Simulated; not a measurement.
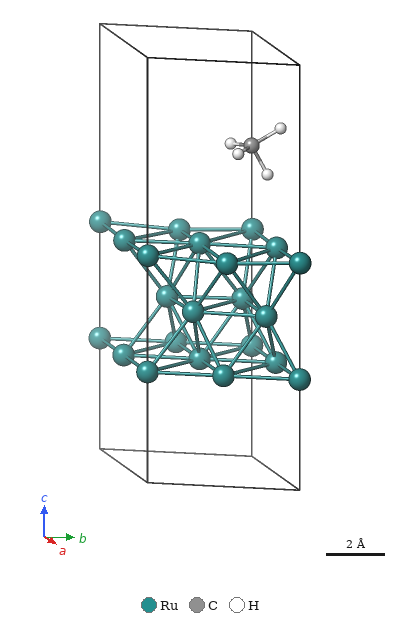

*The structure as given in the input (ball-and-stick view of the cell of the calculation, with the vacuum cut short, seen slightly off an axis). An atom can appear more than once, as a periodic image.*

**Ru₁₂H₄C: molecular dynamics (part 1 of 5)**

- system: Ru₁₂H₄C (slab, 17 atoms in the cell)
- method: DFT r2SCAN-D3(BJ), scalar-relativistic, plane waves, PAW, no spin polarisation

The input holds or restrains some coordinates. It belongs to a series of runs on one base structure; here: dynamics from the last frame of the run before.

Input file:
```yaml
accuracy: low
crystal:
  lattice:
    - [5.4, 0.0, 0.0]
    - [2.7, 4.676537, 0.0]
    - [0.0, 0.0, 17.2768]
  atoms:
    - { symbol: Ru, position: [0.0, 0.0, 0.0578811] }
    - { symbol: Ru, position: [0.5, 0.0, 0.0578811] }
    - { symbol: Ru, position: [0.0, 0.5, 0.0578811] }
    - { symbol: Ru, position: [0.5, 0.5, 0.0578811] }
    - { symbol: Ru, position: [-0.17312676, 0.35520092, 0.17569414] }
    - { symbol: Ru, position: [0.34877821, 0.33279892, 0.17344056] }
    - { symbol: Ru, position: [-0.15289773, 0.82850573, 0.17465958] }
    - { symbol: Ru, position: [0.32706579, 0.83663461, 0.17530601] }
    - { symbol: Ru, position: [0.00172707, 0.00300962, 0.2981507] }
    - { symbol: Ru, position: [0.52329659, -0.00165623, 0.29612169] }
    - { symbol: Ru, position: [0.01251926, 0.51920749, 0.29060705] }
    - { symbol: Ru, position: [0.53562331, 0.48799451, 0.29838374] }
    - { symbol: C, position: [0.39605708, 0.87372664, 0.49657293] }
    - { symbol: H, position: [0.6325503, 0.71178555, 0.49298427] }
    - { symbol: H, position: [0.34926436, 0.99281369, 0.43525914] }
    - { symbol: H, position: [0.24709247, 0.78279593, 0.48878173] }
    - { symbol: H, position: [0.32305475, 1.08755866, 0.53016641] }
basis:
  ecutwfc: 500.0
kpoints:
  mp_grid: { grid: [2, 2, 1] }
hamiltonian:
  xc: r2scan
  dispersion: d3bj
scf:
  occupations: { method: fermi_dirac, width: 0.05 }
  lower_state_search: "off"
md:
  timestep: 0.5
  n_steps: 300
  ensemble: nve
  temperature: 1800.0
  initial_velocities: maxwell_boltzmann
  seed: 50826
  constraints: [{ sites: [0, 1, 2, 3] }]
```

Machine: 4 threads of AMD EPYC (Zen 5), 16 GiB of memory available, shared host.

Command:
```bash
dft run input.yaml --threads 4 --pin off --max-ram 10240MiB --backend cpu --events-out ev --progress --plain --runs-dir out
```

Log:
```
Warning: md: disabling space-group detection — thermal motion breaks the input geometry's symmetry, so no spatial operation reduces the k-mesh or symmetrises the density; time reversal is kept, so that k and −k are solved as one point where they differ and the mesh holds both, and exact exchange and, on two spinor components, a DFT+U term hold to it where the run has them: on two components no moment then forms, and a state that bears one, which a typed moment (crystal.atoms[].spin; refused beside efield: under a hybrid functional) reaches, can lie lower, under hf by electronvolts; crystal.symmetry.detect: false (a key that needs symmetry detection or time reversal refuses this as the deck is read) with time_reversal: false beside it drops time reversal too
Warning: the engine holds no damping parameters fitted to this dispersion correction and functional, so the run takes those fitted to r2scan beside the three-body term, which d3bj leaves out (hamiltonian.dispersion, under Limitations)
settings of this run that can trade accuracy for cost: accuracy: low. Do not mix this run's numbers with those of runs without the same settings; the input reference describes each key
Engine: dft, x86_64-unknown-linux-gnu
Pseudopotentials: kind: paw
Pseudopotential: Ru, paw, valence charge 16, recommended cutoff 500 eV (meta_gga), Ru.paw
Pseudopotential: C, paw, valence charge 4, recommended cutoff 500 eV (meta_gga), C.paw
Pseudopotential: H, paw, valence charge 1, recommended cutoff 500 eV (meta_gga), H.paw
Functional definition: r2SCAN
  parameter k0 = 0.174
  parameter k1 = 0.065
  parameter a1 = 4.9479
  exchange = r2scan_x(k0 = k0, k1 = k1, a1 = a1)
  correlation = r2scan_c
Crystal: 17 atoms, lattice volume = 436.296 Å³
Basis set: ecut = 500 eV, 10959 PW (Γ), exchange–correlation on 120×120×384 points (27 copies of the dense FFT grid, shifted against one another)
Bands: 120, of which v1, the nominal top of the filled ones, is band 100 counted from 1 (99 counted from 0)
Symmetry: 1 space group operations
k-points: 4
Non-local potential: Ru, projectors of the file, l = 0: 3, l = 1: 2, l = 2: 2, l = 3: 1
Non-local potential: C, projectors of the file, l = 0: 2, l = 1: 2, l = 2: 1
Non-local potential: H, projectors of the file, l = 0: 2, l = 1: 1
PAW form: soft (Blöchl's): semilocal exchange-correlation on the pseudo side does not see the compensation charge
PAW frozen core: Ru, regenerated for the run's functional (the file was generated under x = pbe(κ = 0.804, μ = 0.2195149727645171), c = pbe(β = 0.06672455060314922))
PAW frozen core: C, regenerated for the run's functional (the file was generated under x = pbe(κ = 0.804, μ = 0.2195149727645171), c = pbe(β = 0.06672455060314922))
PAW one-centre angular grid: Ru, 590 points (default); XC on 160 Gauss nodes
PAW one-centre angular grid: C, 302 points (default); XC on 239 of its mesh's 2573 points in the sphere
PAW one-centre angular grid: H, 302 points (default); XC on 160 Gauss nodes
Initial density: superposition of atomic densities (neutral atoms: chi_scale 0, normalization atom), corrected by the library's trained network
Initial wavefunctions: pseudopotential atomic-orbital guess
Functional: x = r2scan, c = r2scan; τ floored in thin density (d = 2e-4 eV/Å³)
SCF iter   1: F=-70996.130021 eV  HF=-70998.619567 eV  |F-HF|=2.49e0  |Δ(HF+E_count)|=         —  Δρ=2.06e-2  dr2=2.97e0  dr2_τ=3.85e-1  ethr=1.77e-3  ⟨swp⟩=7.8  Hψ=1921  notcnv=0  defer=1
preconditioner: auto → LDOS  [metal: Δε(μ)=0.052 eV  Ē_g=5.059 eV  σ=0.050 eV  W_gap=0.25  n_scr=96 (ndim 8)  ℏωp=18.1 eV  f_vac=0.488  D(μ)=12.14/eV (n_scr^D=66)  β→1.0]
SCF iter   2: F=-70982.849029 eV  HF=-70998.901004 eV  |F-HF|=1.61e1  |Δ(HF+E_count)|=   2.81e-1  Δρ=3.28e-2  dr2=1.69e1  dr2_τ=5.84e-1  ethr=1.49e-3  ⟨swp⟩=2.0  Hψ=823  notcnv=0  defer=22  recentre
SCF iter   3: F=-70997.608709 eV  HF=-70998.464636 eV  |F-HF|=8.56e-1  |Δ(HF+E_count)|=   4.36e-1  Δρ=8.39e-3  dr2=9.39e-1  dr2_τ=1.54e-2  ethr=1.49e-3  ⟨swp⟩=2.2  Hψ=635  notcnv=0  defer=22
SCF iter   4: F=-70998.373266 eV  HF=-70998.446540 eV  |F-HF|=7.33e-2  |Δ(HF+E_count)|=   1.81e-2  Δρ=2.15e-3  dr2=7.93e-2  dr2_τ=1.65e-3  ethr=4.69e-4  ⟨swp⟩=2.0  Hψ=640  notcnv=0  defer=16
SCF iter   5: F=-70998.439815 eV  HF=-70998.443402 eV  |F-HF|=3.59e-3  |Δ(HF+E_count)|=   3.14e-3  Δρ=6.08e-4  dr2=4.34e-3  dr2_τ=2.51e-4  ethr=3.96e-5  ⟨swp⟩=1.8  Hψ=666  notcnv=0  defer=16
SCF iter   6: F=-70998.443607 eV  HF=-70998.443722 eV  |F-HF|=1.15e-4  |Δ(HF+E_count)|=   3.20e-4  Δρ=2.18e-4  dr2=2.29e-4  dr2_τ=1.78e-5  ethr=2.17e-6  ⟨swp⟩=2.8  Hψ=764  notcnv=0  defer=16
SCF iter   7: F=-70998.443719 eV  HF=-70998.443753 eV  |F-HF|=3.40e-5  |Δ(HF+E_count)|=   3.16e-5  Δρ=6.85e-5  dr2=4.85e-5  dr2_τ=2.76e-6  ethr=1.15e-7  ⟨swp⟩=3.0  Hψ=1018  notcnv=0  defer=16
SCF iter   8: F=-70998.443749 eV  HF=-70998.443752 eV  |F-HF|=2.50e-6  |Δ(HF+E_count)|=   1.75e-6  Δρ=2.72e-5  dr2=5.22e-6  dr2_τ=2.95e-7  ethr=2.43e-8  ⟨swp⟩=2.5  Hψ=768  notcnv=0  defer=16
SCF iter   9: F=-70998.444385 eV  HF=-70998.444387 eV  |F-HF|=1.64e-6  |Δ(HF+E_count)|=   6.35e-4  Δρ=1.40e-5  dr2=1.77e-6  dr2_τ=8.33e-8  ethr=2.61e-9  ⟨swp⟩=2.2  Hψ=672  notcnv=0  defer=16
SCF iter  10: F=-70998.444386 eV  HF=-70998.444386 eV  |F-HF|=1.97e-7  |Δ(HF+E_count)|=   1.80e-7  Δρ=5.38e-6  dr2=1.60e-7  dr2_τ=1.13e-8  ethr=8.87e-10  ⟨swp⟩=2.2  Hψ=669  notcnv=0  defer=16
SCF iter  11: F=-70998.444386 eV  HF=-70998.444386 eV  |F-HF|=3.18e-8  |Δ(HF+E_count)|=   6.93e-8  Δρ=1.91e-6  dr2=2.04e-8  dr2_τ=9.81e-10  ethr=7.98e-11  ⟨swp⟩=3.0  Hψ=759  notcnv=0  defer=16
SCF iter  12: F=-70998.444386 eV  HF=-70998.444386 eV  |F-HF|=5.20e-9  |Δ(HF+E_count)|=   1.44e-8  Δρ=8.03e-7  dr2=5.94e-9  dr2_τ=2.72e-10  ethr=8.50e-12  ⟨swp⟩=5.0  Hψ=1703  notcnv=0
SCF 1 converged in 12 iterations: F = -70998.444386 eV  dr2 = 5.94e-9
  greatest PAW one-centre occupation: 0.997 electrons in one spin orbital (limit 2), on the Ru atom at site 2 (counted from 0), in its partial waves of l = 1
md step     0: t =     0.00 fs  T =  1800.0 K  F+E_penalty+E_count = -70998.44438636 eV  E_kin = 3.024684 eV  conserved = -70995.41970239 eV  (12 SCF iters)
Initial density: handed on by an earlier stage of this run
Initial wavefunctions: those handed on with the density
iter 1 solved again at ethr=9.29e-6 eV; its pass at ethr=3.10e-3 eV (dr2=1.86e-2 eV) is discarded
SCF iter   1: F=-70998.344040 eV  HF=-70998.348184 eV  |F-HF|=4.14e-3  |Δ(HF+E_count)|=         —  Δρ=2.46e-3  dr2=1.66e-2  dr2_τ=1.14e-2  ethr=9.29e-6  ⟨swp⟩=3.0  Hψ=2280  notcnv=0
preconditioner: auto → LDOS  [metal: Δε(μ)=0.019 eV  Ē_g=4.992 eV  σ=0.050 eV  W_gap=0.09  n_scr=96 (ndim 8)  ℏωp=18.1 eV  f_vac=0.486  D(μ)=18.81/eV (n_scr^D=176)  β→1.0]
SCF iter   2: F=-70998.348107 eV  HF=-70998.349572 eV  |F-HF|=1.47e-3  |Δ(HF+E_count)|=   1.39e-3  Δρ=6.29e-4  dr2=2.40e-3  dr2_τ=1.95e-4  ethr=8.30e-6  ⟨swp⟩=3.0  Hψ=930  notcnv=0
SCF iter   3: F=-70998.348871 eV  HF=-70998.349083 eV  |F-HF|=2.12e-4  |Δ(HF+E_count)|=   4.89e-4  Δρ=2.15e-4  dr2=3.07e-4  dr2_τ=1.86e-5  ethr=1.20e-6  ⟨swp⟩=3.0  Hψ=797  notcnv=0
SCF iter   4: F=-70998.349009 eV  HF=-70998.349055 eV  |F-HF|=4.57e-5  |Δ(HF+E_count)|=   2.78e-5  Δρ=8.05e-5  dr2=5.77e-5  dr2_τ=4.66e-6  ethr=1.53e-7  ⟨swp⟩=3.0  Hψ=719  notcnv=0
SCF iter   5: F=-70998.349031 eV  HF=-70998.349035 eV  |F-HF|=3.92e-6  |Δ(HF+E_count)|=   1.98e-5  Δρ=2.23e-5  dr2=5.15e-6  dr2_τ=2.21e-7  ethr=2.89e-8  ⟨swp⟩=2.5  Hψ=793  notcnv=0
SCF iter   6: F=-70998.349680 eV  HF=-70998.349681 eV  |F-HF|=1.30e-6  |Δ(HF+E_count)|=   6.46e-4  Δρ=1.16e-5  dr2=1.45e-6  dr2_τ=2.98e-8  ethr=2.57e-9  ⟨swp⟩=2.2  Hψ=684  notcnv=0
SCF iter   7: F=-70998.349681 eV  HF=-70998.349681 eV  |F-HF|=2.36e-7  |Δ(HF+E_count)|=   5.41e-8  Δρ=5.66e-6  dr2=3.07e-7  dr2_τ=1.78e-8  ethr=7.23e-10  ⟨swp⟩=2.2  Hψ=684  notcnv=0
SCF iter   8: F=-70998.349681 eV  HF=-70998.349681 eV  |F-HF|=9.88e-9  |Δ(HF+E_count)|=   6.52e-9  Δρ=1.83e-6  dr2=1.95e-8  dr2_τ=1.23e-9  ethr=1.54e-10  ⟨swp⟩=2.5  Hψ=696  notcnv=0
[...]
md step     1: t =     0.50 fs  T =  1744.7 K  F+E_penalty+E_count = -70998.34968138 eV  E_kin = 2.931702 eV  conserved = -70995.41797902 eV  (9 SCF iters, 13 dispersion substeps)
[... from here on the SCF iterations and repeated set-up lines of each step are left out, up to the last step ...]
md step     2: t =     1.00 fs  T =  1680.8 K  F+E_penalty+E_count = -70998.24139021 eV  E_kin = 2.824316 eV  conserved = -70995.41707449 eV  (9 SCF iters, 13 dispersion substeps)
md step     3: t =     1.50 fs  T =  1615.5 K  F+E_penalty+E_count = -70998.13145529 eV  E_kin = 2.714618 eV  conserved = -70995.41683720 eV  (9 SCF iters, 13 dispersion substeps)
md step     4: t =     2.00 fs  T =  1550.5 K  F+E_penalty+E_count = -70998.02243914 eV  E_kin = 2.605477 eV  conserved = -70995.41696215 eV  (9 SCF iters, 13 dispersion substeps)
md step     5: t =     2.50 fs  T =  1484.6 K  F+E_penalty+E_count = -70997.91170554 eV  E_kin = 2.494640 eV  conserved = -70995.41706532 eV  (5 SCF iters, 13 dispersion substeps)
md step     6: t =     3.00 fs  T =  1416.7 K  F+E_penalty+E_count = -70997.79728165 eV  E_kin = 2.380517 eV  conserved = -70995.41676473 eV  (4 SCF iters, 13 dispersion substeps)
md step     7: t =     3.50 fs  T =  1349.7 K  F+E_penalty+E_count = -70997.68390802 eV  E_kin = 2.268076 eV  conserved = -70995.41583208 eV  (4 SCF iters, 13 dispersion substeps)
md step     8: t =     4.00 fs  T =  1292.5 K  F+E_penalty+E_count = -70997.58629244 eV  E_kin = 2.171897 eV  conserved = -70995.41439543 eV  (4 SCF iters, 13 dispersion substeps)
md step     9: t =     4.50 fs  T =  1257.8 K  F+E_penalty+E_count = -70997.52667663 eV  E_kin = 2.113655 eV  conserved = -70995.41302177 eV  (4 SCF iters, 13 dispersion substeps)
md step    10: t =     5.00 fs  T =  1257.9 K  F+E_penalty+E_count = -70997.52621239 eV  E_kin = 2.113770 eV  conserved = -70995.41244237 eV  (8 SCF iters, 13 dispersion substeps)
md step    11: t =     5.50 fs  T =  1298.1 K  F+E_penalty+E_count = -70997.59435801 eV  E_kin = 2.181326 eV  conserved = -70995.41303152 eV  (5 SCF iters, 13 dispersion substeps)
md step    12: t =     6.00 fs  T =  1373.9 K  F+E_penalty+E_count = -70997.72324117 eV  E_kin = 2.308660 eV  conserved = -70995.41458112 eV  (5 SCF iters, 13 dispersion substeps)
md step    13: t =     6.50 fs  T =  1472.0 K  F+E_penalty+E_count = -70997.89011649 eV  E_kin = 2.473460 eV  conserved = -70995.41665665 eV  (5 SCF iters, 13 dispersion substeps)
md step    14: t =     7.00 fs  T =  1573.9 K  F+E_penalty+E_count = -70998.06386749 eV  E_kin = 2.644747 eV  conserved = -70995.41912024 eV  (5 SCF iters, 13 dispersion substeps)
md step    15: t =     7.50 fs  T =  1658.0 K  F+E_penalty+E_count = -70998.20829657 eV  E_kin = 2.786070 eV  conserved = -70995.42222634 eV  (5 SCF iters, 13 dispersion substeps)
md step    16: t =     8.00 fs  T =  1698.7 K  F+E_penalty+E_count = -70998.28045655 eV  E_kin = 2.854456 eV  conserved = -70995.42600073 eV  (6 SCF iters, 13 dispersion substeps)
md step    17: t =     8.50 fs  T =  1669.0 K  F+E_penalty+E_count = -70998.23344299 eV  E_kin = 2.804555 eV  conserved = -70995.42888788 eV  (6 SCF iters, 13 dispersion substeps)
md step    18: t =     9.00 fs  T =  1556.7 K  F+E_penalty+E_count = -70998.04256950 eV  E_kin = 2.615829 eV  conserved = -70995.42674020 eV  (6 SCF iters, 13 dispersion substeps)
md step    19: t =     9.50 fs  T =  1396.6 K  F+E_penalty+E_count = -70997.76320603 eV  E_kin = 2.346868 eV  conserved = -70995.41633766 eV  (6 SCF iters, 13 dispersion substeps)
md step    20: t =    10.00 fs  T =  1283.7 K  F+E_penalty+E_count = -70997.56190876 eV  E_kin = 2.157102 eV  conserved = -70995.40480725 eV  (8 SCF iters, 13 dispersion substeps)
md step    21: t =    10.50 fs  T =  1308.0 K  F+E_penalty+E_count = -70997.60431112 eV  E_kin = 2.198004 eV  conserved = -70995.40630701 eV  (6 SCF iters, 13 dispersion substeps)
md step    22: t =    11.00 fs  T =  1457.8 K  F+E_penalty+E_count = -70997.86884883 eV  E_kin = 2.449693 eV  conserved = -70995.41915540 eV  (5 SCF iters, 13 dispersion substeps)
md step    23: t =    11.50 fs  T =  1631.0 K  F+E_penalty+E_count = -70998.16935062 eV  E_kin = 2.740734 eV  conserved = -70995.42861634 eV  (5 SCF iters, 13 dispersion substeps)
md step    24: t =    12.00 fs  T =  1739.1 K  F+E_penalty+E_count = -70998.35176243 eV  E_kin = 2.922312 eV  conserved = -70995.42945028 eV  (6 SCF iters, 13 dispersion substeps)
md step    25: t =    12.50 fs  T =  1758.7 K  F+E_penalty+E_count = -70998.38117432 eV  E_kin = 2.955270 eV  conserved = -70995.42590431 eV  (6 SCF iters, 13 dispersion substeps)
md step    26: t =    13.00 fs  T =  1708.9 K  F+E_penalty+E_count = -70998.29384296 eV  E_kin = 2.871645 eV  conserved = -70995.42219767 eV  (5 SCF iters, 13 dispersion substeps)
md step    27: t =    13.50 fs  T =  1617.1 K  F+E_penalty+E_count = -70998.13704208 eV  E_kin = 2.717324 eV  conserved = -70995.41971806 eV  (5 SCF iters, 13 dispersion substeps)
md step    28: t =    14.00 fs  T =  1504.1 K  F+E_penalty+E_count = -70997.94561379 eV  E_kin = 2.527466 eV  conserved = -70995.41814770 eV  (5 SCF iters, 13 dispersion substeps)
md step    29: t =    14.50 fs  T =  1385.0 K  F+E_penalty+E_count = -70997.74407944 eV  E_kin = 2.327350 eV  conserved = -70995.41672989 eV  (5 SCF iters, 13 dispersion substeps)
md step    30: t =    15.00 fs  T =  1273.9 K  F+E_penalty+E_count = -70997.55571889 eV  E_kin = 2.140695 eV  conserved = -70995.41502356 eV  (9 SCF iters, 13 dispersion substeps)
md step    31: t =    15.50 fs  T =  1186.6 K  F+E_penalty+E_count = -70997.40718162 eV  E_kin = 1.993879 eV  conserved = -70995.41330251 eV  (5 SCF iters, 13 dispersion substeps)
md step    32: t =    16.00 fs  T =  1137.6 K  F+E_penalty+E_count = -70997.32398785 eV  E_kin = 1.911517 eV  conserved = -70995.41247083 eV  (4 SCF iters, 13 dispersion substeps)
md step    33: t =    16.50 fs  T =  1133.5 K  F+E_penalty+E_count = -70997.31797680 eV  E_kin = 1.904726 eV  conserved = -70995.41325065 eV  (4 SCF iters, 13 dispersion substeps)
md step    34: t =    17.00 fs  T =  1167.6 K  F+E_penalty+E_count = -70997.37724262 eV  E_kin = 1.961946 eV  conserved = -70995.41529636 eV  (5 SCF iters, 13 dispersion substeps)
md step    35: t =    17.50 fs  T =  1222.2 K  F+E_penalty+E_count = -70997.47107962 eV  E_kin = 2.053687 eV  conserved = -70995.41739280 eV  (5 SCF iters, 13 dispersion substeps)
md step    36: t =    18.00 fs  T =  1278.9 K  F+E_penalty+E_count = -70997.56757837 eV  E_kin = 2.149032 eV  conserved = -70995.41854612 eV  (5 SCF iters, 13 dispersion substeps)
md step    37: t =    18.50 fs  T =  1327.1 K  F+E_penalty+E_count = -70997.64866104 eV  E_kin = 2.230004 eV  conserved = -70995.41865682 eV  (4 SCF iters, 13 dispersion substeps)
md step    38: t =    19.00 fs  T =  1365.0 K  F+E_penalty+E_count = -70997.71195420 eV  E_kin = 2.293637 eV  conserved = -70995.41831763 eV  (4 SCF iters, 13 dispersion substeps)
md step    39: t =    19.50 fs  T =  1394.7 K  F+E_penalty+E_count = -70997.76199723 eV  E_kin = 2.343699 eV  conserved = -70995.41829843 eV  (5 SCF iters, 13 dispersion substeps)
md step    40: t =    20.00 fs  T =  1416.5 K  F+E_penalty+E_count = -70997.79941790 eV  E_kin = 2.380198 eV  conserved = -70995.41921975 eV  (8 SCF iters, 13 dispersion substeps)
md step    41: t =    20.50 fs  T =  1423.1 K  F+E_penalty+E_count = -70997.81279253 eV  E_kin = 2.391423 eV  conserved = -70995.42136992 eV  (4 SCF iters, 13 dispersion substeps)
md step    42: t =    21.00 fs  T =  1399.4 K  F+E_penalty+E_count = -70997.77580138 eV  E_kin = 2.351522 eV  conserved = -70995.42427923 eV  (5 SCF iters, 13 dispersion substeps)
md step    43: t =    21.50 fs  T =  1327.5 K  F+E_penalty+E_count = -70997.65659756 eV  E_kin = 2.230719 eV  conserved = -70995.42587859 eV  (5 SCF iters, 13 dispersion substeps)
md step    44: t =    22.00 fs  T =  1206.6 K  F+E_penalty+E_count = -70997.45010512 eV  E_kin = 2.027583 eV  conserved = -70995.42252182 eV  (6 SCF iters, 13 dispersion substeps)
md step    45: t =    22.50 fs  T =  1079.1 K  F+E_penalty+E_count = -70997.22658089 eV  E_kin = 1.813303 eV  conserved = -70995.41327777 eV  (6 SCF iters, 13 dispersion substeps)
md step    46: t =    23.00 fs  T =  1026.8 K  F+E_penalty+E_count = -70997.13173905 eV  E_kin = 1.725457 eV  conserved = -70995.40628180 eV  (6 SCF iters, 13 dispersion substeps)
md step    47: t =    23.50 fs  T =  1103.7 K  F+E_penalty+E_count = -70997.26600318 eV  E_kin = 1.854715 eV  conserved = -70995.41128866 eV  (5 SCF iters, 13 dispersion substeps)
md step    48: t =    24.00 fs  T =  1269.0 K  F+E_penalty+E_count = -70997.55596712 eV  E_kin = 2.132444 eV  conserved = -70995.42352312 eV  (5 SCF iters, 13 dispersion substeps)
md step    49: t =    24.50 fs  T =  1420.3 K  F+E_penalty+E_count = -70997.81787968 eV  E_kin = 2.386591 eV  conserved = -70995.43128832 eV  (6 SCF iters, 13 dispersion substeps)
```

Time and hardware: the r2SCAN-D3(BJ) dynamics run behind this (17 atoms in its input) took 10 min of wall time on 4 threads of AMD EPYC 9R45 (Zen 5). The machine was shared, and the program was a development build.
